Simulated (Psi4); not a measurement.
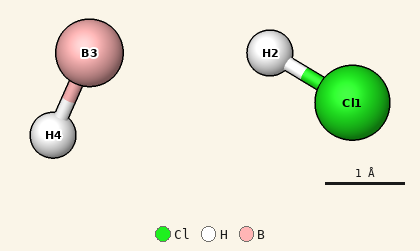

The structure as given in the input (ball-and-stick view, seen at a tilt; atoms are numbered from 1 in the order of the input). Bond lengths as drawn: B–H 1.23 Å and Cl–H 1.28 Å.

**Interaction calculation, with input and output: BH2Cl (part 1 of 2)**

System: BH2Cl, SMILES Cl.[BH].
Method: FNO-CCSD(T)/def2-TZVP, RHF (Psi4 1.11).

**Input (run.py)**
```python
import psi4

psi4.set_memory('1600 MB')
psi4.set_num_threads(1)
psi4.core.set_output_file('psi4.out', False)

geom = psi4.geometry("""
0 1
Cl     0.546000    -0.178500     0.280800
H     -0.546000     0.178500    -0.280800
--
0 1
B     -2.772060    -1.380620    -0.273550
H     -2.477880    -2.056590    -1.261140
symmetry c1
no_reorient
no_com
""")

psi4.set_options({
    'basis': 'def2-TZVP',
    'freeze_core': 'true',
    'cc_type': 'df',
    'scf_type': 'df',
})

energy_value = psi4.energy('fno-ccsd(t)', bsse_type='cp')
print(f'fno-ccsd(t) energy: {energy_value:.10f} Eh')
```

Run as:
```bash
python run.py
```

**What the program printed**
```
Psi4 1.11 release

    For method 'FNO-CCSD(T)', SCF Algorithm Type (re)set to DISK_DF.

   => Loading Basis Set <=

    Name: DEF2-TZVP
    Role: ORBITAL
    Keyword: BASIS

         ---------------------------------------------------------
                                   SCF
                              RHF Reference
                        1 Threads,   1525 MiB Core
         ---------------------------------------------------------

  ==> Geometry <==

    Molecular point group: c1
    Full point group: C1

    Geometry (in Bohr), charge = 0, multiplicity = 1:

       Center              X                  Y                   Z               Mass
    ------------   -----------------  -----------------  -----------------  -----------------
      Gh(CL)          1.031790464500    -0.337316113394     0.530635096029    34.968852682000
      Gh(H)          -1.031790464500     0.337316113394    -0.530635096029     1.007825032230
         B           -5.238434203337    -2.608993683330    -0.516934581619    11.009305360000
         H           -4.682514571749    -3.886391852355    -2.383209205860     1.007825032230

  Running in c1 symmetry.

  Rotational constants: A =      1.88157  B =      0.13426  C =      0.12788 [cm^-1]
  Rotational constants: A =  56407.99710  B =   4025.06014  C =   3833.81133 [MHz]
  Nuclear repulsion =    2.146936622290050

  Charge       = 0
  Multiplicity = 1
  Electrons    = 6
  Nalpha       = 3
  Nbeta        = 3

  ==> Algorithm <==

  SCF Algorithm Type is DISK_DF.
  DIIS enabled.
  MOM disabled.
  Fractional occupation disabled.
  Guess Type is SAD.
  Energy threshold   = 1.00e-08
  Density threshold  = 1.00e-08
  Integral threshold = 1.00e-12

  ==> Primary Basis <==

  Basis Set: DEF2-TZVP
    Blend: DEF2-TZVP
    Number of shells: 32
    Number of basis functions: 80
    Number of Cartesian functions: 90
    Spherical Harmonics?: true
    Max angular momentum: 3

   => Loading Basis Set <=

    Name: (DEF2-TZVP AUX)
    Role: JKFIT
    Keyword: DF_BASIS_SCF

  ==> Integral Setup <==

  ==> DiskDFJK: Density-Fitted J/K Matrices <==

    J tasked:                  Yes
    K tasked:                  Yes
    wK tasked:                  No
    Integrals threads:           1
    Memory [MiB]:             1144
    Algorithm:                Core
    Integral Cache:           SAVE
    Schwarz Cutoff:          1E-12
    Fitting Condition:       1E-10

   => Auxiliary Basis Set <=

  Basis Set: (DEF2-TZVP AUX)
    Blend: DEF2-UNIVERSAL-JKFIT
    Number of shells: 75
    Number of basis functions: 239
    Number of Cartesian functions: 284
    Spherical Harmonics?: true
    Max angular momentum: 4

  Minimum eigenvalue in the overlap matrix is 9.4373935248E-03.
  Reciprocal condition number of the overlap matrix is 2.0877920806E-03.
    Using symmetric orthogonalization.

  ==> Pre-Iterations <==

  SCF Guess: Superposition of Atomic Densities via on-the-fly atomic UHF (no occupation information).

   -------------------------
    Irrep   Nso     Nmo
   -------------------------
     A         80      80
   -------------------------
    Total      80      80
   -------------------------

  ==> Iterations <==

                           Total Energy        Delta E     RMS |[F,P]|

   @DF-RHF iter SAD:   -24.46180365272145   -2.44618e+01   0.00000e+00
   @DF-RHF iter   1:   -25.12471774285127   -6.62914e-01   8.82940e-04 DIIS/ADIIS
   @DF-RHF iter   2:   -25.13005823370087   -5.34049e-03   1.63372e-04 DIIS/ADIIS
   @DF-RHF iter   3:   -25.13027701361056   -2.18780e-04   3.26078e-05 DIIS
   @DF-RHF iter   4:   -25.13028915956051   -1.21459e-05   6.58131e-06 DIIS
   @DF-RHF iter   5:   -25.13028990515590   -7.45595e-07   1.75242e-06 DIIS
   @DF-RHF iter   6:   -25.13028996092374   -5.57678e-08   1.54050e-07 DIIS
   @DF-RHF iter   7:   -25.13028996120768   -2.83940e-10   1.90353e-08 DIIS
   @DF-RHF iter   8:   -25.13028996121288   -5.20473e-12   2.96467e-09 DIIS
  Energy and wave function converged.

  ==> Post-Iterations <==

    Orbital Energies [Eh]
    ---------------------

    Doubly Occupied:

       1A     -7.685883     2A     -0.649176     3A     -0.347948

    Virtual:

       4A      0.042457     5A      0.043684     6A      0.128518
       7A      0.175866     8A      0.207319     9A      0.255130
      10A      0.266919    11A      0.290388    12A      0.301544
      13A      0.305906    14A      0.340214    15A      0.445590
      16A      0.537530    17A      0.543306    18A      0.580174
      19A      0.592112    20A      0.629351    21A      0.783454
      22A      0.859927    23A      0.907418    24A      1.097999
      25A      1.114374    26A      1.131345    27A      1.139188
      28A      1.142332    29A      1.145954    30A      1.171255
      31A      1.195913    32A      1.213957    33A      1.278279
      34A      1.428729    35A      1.451575    36A      1.710181
      37A      1.717566    38A      1.918663    39A      1.922531
      40A      1.930411    41A      1.931487    42A      1.997622
      43A      2.052830    44A      2.057469    45A      2.065958
      46A      2.092543    47A      2.198137    48A      2.279421
      49A      2.354586    50A      2.598941    51A      2.600602
      52A      3.006665    53A      3.116162    54A      3.174751
      55A      3.174954    56A      3.175496    57A      3.177996
      58A      3.189836    59A      3.517680    60A      3.523826
      61A      3.568976    62A      3.713113    63A      3.734378
      64A      3.743174    65A      4.864655    66A      5.209114
      67A      5.210056    68A      5.235488    69A      5.273884
      70A      5.494003    71A      6.734265    72A     11.063369
      73A     11.086438    74A     11.143440    75A     14.337668
      76A     43.825265    77A     49.057352    78A     49.085501
      79A     49.171081    80A    157.939424

    Final Occupation by Irrep:
              A
    DOCC [     3 ]
    NA   [     3 ]
    NB   [     3 ]

  @DF-RHF Final Energy:   -25.13028996121288

   => Energetics <=

    Nuclear Repulsion Energy =              2.1469366222900503
    One-Electron Energy =                 -37.1884385441829934
    Two-Electron Energy =                   9.9112119606800633
    Total Energy =                        -25.1302899612128812

Computation Completed

Properties will be evaluated at   0.000000,   0.000000,   0.000000 [a0]

Properties computed using the SCF density matrix

 Multipole Moments:

 ------------------------------------------------------------------------------------
     Multipole            Electronic (a.u.)      Nuclear  (a.u.)        Total (a.u.)
 ------------------------------------------------------------------------------------

 L = 1.  Multiply by 2.5417464519 to convert [e a0] to [Debye]
 Dipole X            :         31.0390353          -30.8746856            0.1643497
 Dipole Y            :         16.5512562          -16.9313603           -0.3801041
 Dipole Z            :          4.4131707           -4.9678821           -0.5547114
 Magnitude           :                                                    0.6922389

 ------------------------------------------------------------------------------------

	total time  =          0 seconds =       0.00 minutes
  Constructing Basis Sets for FNOCC...

   => Loading Basis Set <=

    Name: (DEF2-TZVP AUX)
    Role: RIFIT
    Keyword: DF_BASIS_CC

        *******************************************************
        *                                                     *
        *                       DF-CCSD                       *
        *                 Density-fitted CCSD                 *
        *                                                     *
        *                                                     *
        *******************************************************

  ==> 3-index integrals <==

 => Primary Basis Set <=

  Basis Set: DEF2-TZVP
    Blend: DEF2-TZVP
    Number of shells: 32
    Number of basis functions: 80
    Number of Cartesian functions: 90
    Spherical Harmonics?: true
    Max angular momentum: 3

 => Auxiliary Basis Set <=

  Basis Set: (DEF2-TZVP AUX)
    Blend: DEF2-TZVP-RI
    Number of shells: 65
    Number of basis functions: 219
    Number of Cartesian functions: 273
    Spherical Harmonics?: true
    Max angular momentum: 4

  DFTensor Memory: Qso construction needs 0.021 GiB; user supplied 1.416 GiB.
    Number of auxiliary functions:         219

  ==> Frozen Natural Orbitals <==

        Doubles contribution to MP2 energy in full space:      -0.070433096166

        Cutoff for significant NO occupancy: 1.000e-06

        Number of virtual orbitals in original space:     77
        Number of virtual orbitals in truncated space:    35

  ==> Memory <==

        Total memory available:              1.490 [GiB]
        CCSD memory requirements:            0.014 [GiB]
            3-index integrals:               0.002 [GiB]
            CCSD intermediates:              0.012 [GiB]
        (T) algorithm:                       0.000 [GiB] (low-memory)

  ==> Input parameters <==

        Freeze core orbitals?                 yes
        Use frozen natural orbitals?          yes
        r_convergence:                  1.000e-07
        e_convergence:                  1.000e-06
        Number of DIIS vectors:                 8
        Number of frozen core orbitals:         1
        Number of active occupied orbitals:     2
        Number of active virtual orbitals:     35
        Number of frozen virtual orbitals:     42

  Begin singles and doubles coupled cluster iterations

   Iter  DIIS          Energy       d(Energy)          |d(T)|     time
      0   0 1   -0.0704303487   -0.0704303487    0.1827824591        0
      1   1 1   -0.0859495243   -0.0155191756    0.0620115936        0
      2   2 1   -0.0911860421   -0.0052365179    0.0323711295        0
      3   3 1   -0.0962147694   -0.0050287273    0.0193507718        0
      4   4 1   -0.0962385139   -0.0000237445    0.0027130967        0
      5   5 1   -0.0962343809    0.0000041330    0.0010329801        0
      6   6 1   -0.0962481729   -0.0000137920    0.0003671509        0
      7   7 1   -0.0962473389    0.0000008340    0.0000804217        0
      8   8 1   -0.0962466655    0.0000006734    0.0000177117        0
      9   8 2   -0.0962467836   -0.0000001181    0.0000051963        0
     10   8 3   -0.0962467429    0.0000000408    0.0000013139        0
     11   8 4   -0.0962467280    0.0000000149    0.0000004439        0
     12   8 5   -0.0962467301   -0.0000000021    0.0000001396        0
     13   8 6   -0.0962467348   -0.0000000048    0.0000000723        0

  CCSD iterations converged!

        T1 diagnostic:                        0.013324958584
        D1 diagnostic:                        0.025395055355

        OS MP2 FNO correction:               -0.000002380952
        SS MP2 FNO correction:               -0.000000366514
        MP2 FNO correction:                  -0.000002747466

        OS MP2 correlation energy:           -0.065772264812
        SS MP2 correlation energy:           -0.004660831354
        MP2 correlation energy:              -0.070433096166
      * MP2 total energy:                   -25.200723057379

        OS CCSD correlation energy:          -0.091305488097
        SS CCSD correlation energy:          -0.004943994184
        CCSD correlation energy:             -0.096249482281
      * CCSD total energy:                  -25.226539443494

  Total time for CCSD iterations:       0.52 s (user)
                                        0.20 s (system)
                                           0 s (total)

  Time per iteration:                   0.04 s (user)
                                        0.02 s (system)
                                        0.00 s (total)

	total time  =          0 seconds =       0.00 minutes

        *******************************************************
        *                                                     *
        *                      CCSD(T)                        *
        *                                                     *
        *******************************************************

        Using low-memory algorithm.

        num_threads:                      1
        available memory:        1525.88 mb
        memory requirements:        0.08 mb

        Number of abc combinations: 7770

        Computing (T) correction...

        % complete  total time
              10.0         0 s
              20.0         0 s
              30.0         0 s
              40.0         0 s
              50.0         0 s
              60.0         0 s
              70.0         0 s
              80.0         0 s
              90.0         0 s

        (T) energy                            -0.001961846446

        CCSD(T) correlation energy            -0.098211328727
      * CCSD(T) total energy                 -25.228501289939

	total time  =          0 seconds =       0.00 minutes

	total time  =          0 seconds =       0.00 minutes

    Psi4 run time: 0:00:01.93

    -----------------------------------------------------------------------
                               Psi4 1.11 release

    h
    h
    h

    -----------------------------------------------------------------------

    Memory:     1.5 GiB
    Threads:    1
                ecpint, einsums, f̶o̶r̶t̶e̶, gauxc, gcp, g̶d̶m̶a̶, geometric, g̶p̶u̶_̶d̶f̶c̶c̶,
                i̶n̶t̶e̶g̶r̶a̶t̶o̶r̶x̶x̶, i̶p̶i̶, libefp, m̶d̶i̶, m̶p̶2̶d̶, m̶r̶c̶c̶, ooo,
                o̶p̶e̶n̶f̶e̶r̶m̶i̶o̶n̶p̶s̶i̶4̶, pcmsolver, p̶s̶i̶4̶f̶o̶c̶k̶c̶i̶, p̶s̶i̶x̶a̶s̶,
                p̶y̶e̶i̶n̶s̶u̶m̶s̶, r̶e̶s̶p̶, s̶i̶m̶i̶n̶t̶, s̶n̶s̶m̶p̶2̶,
                v̶2̶r̶d̶m̶_̶c̶a̶s̶s̶c̶f̶

    For method 'FNO-CCSD(T)', SCF Algorithm Type (re)set to DISK_DF.

  ==> Geometry <==

    Molecular point group: c1
    Full point group: C1

    Geometry (in Bohr), charge = 0, multiplicity = 1:

       Center              X                  Y                   Z               Mass
    ------------   -----------------  -----------------  -----------------  -----------------
         CL           1.031790464500    -0.337316113394     0.530635096029    34.968852682000
         H           -1.031790464500     0.337316113394    -0.530635096029     1.007825032230
      Gh(B)          -5.238434203337    -2.608993683330    -0.516934581619    11.009305360000
      Gh(H)          -4.682514571749    -3.886391852355    -2.383209205860     1.007825032230

  Running in c1 symmetry.

  Rotational constants: A =      1.88157  B =      0.13426  C =      0.12788 [cm^-1]
  Rotational constants: A =  56407.99710  B =   4025.06014  C =   3833.81133 [MHz]
  Nuclear repulsion =    7.034776949773780

  Charge       = 0
  Multiplicity = 1
  Electrons    = 18
  Nalpha       = 9
  Nbeta        = 9

  ==> Iterations <==

                           Total Energy        Delta E     RMS |[F,P]|

   @DF-RHF iter SAD:  -459.91442420404360   -4.59914e+02   0.00000e+00
   @DF-RHF iter   1:  -460.07662551502091   -1.62201e-01   2.56550e-03 DIIS/ADIIS
   @DF-RHF iter   2:  -460.09558693028237   -1.89614e-02   9.97972e-04 DIIS/ADIIS
   @DF-RHF iter   3:  -460.09795124279020   -2.36431e-03   1.88509e-04 DIIS/ADIIS
   @DF-RHF iter   4:  -460.09827600833535   -3.24766e-04   4.93040e-05 DIIS
   @DF-RHF iter   5:  -460.09830035696251   -2.43486e-05   6.21565e-06 DIIS
   @DF-RHF iter   6:  -460.09830063830140   -2.81339e-07   1.03561e-06 DIIS
   @DF-RHF iter   7:  -460.09830064635929   -8.05790e-09   2.03087e-07 DIIS
   @DF-RHF iter   8:  -460.09830064665562   -2.96325e-10   5.25316e-08 DIIS
   @DF-RHF iter   9:  -460.09830064666886   -1.32445e-11   7.60322e-09 DIIS
  Energy and wave function converged.

  ==> Post-Iterations <==
```

Timing: the Psi4 run behind this (4 atoms in its input) took 14 s of wall time on one thread of Intel Xeon Platinum 8581C (Emerald Rapids). The host was shared with other jobs, which can slow a run.
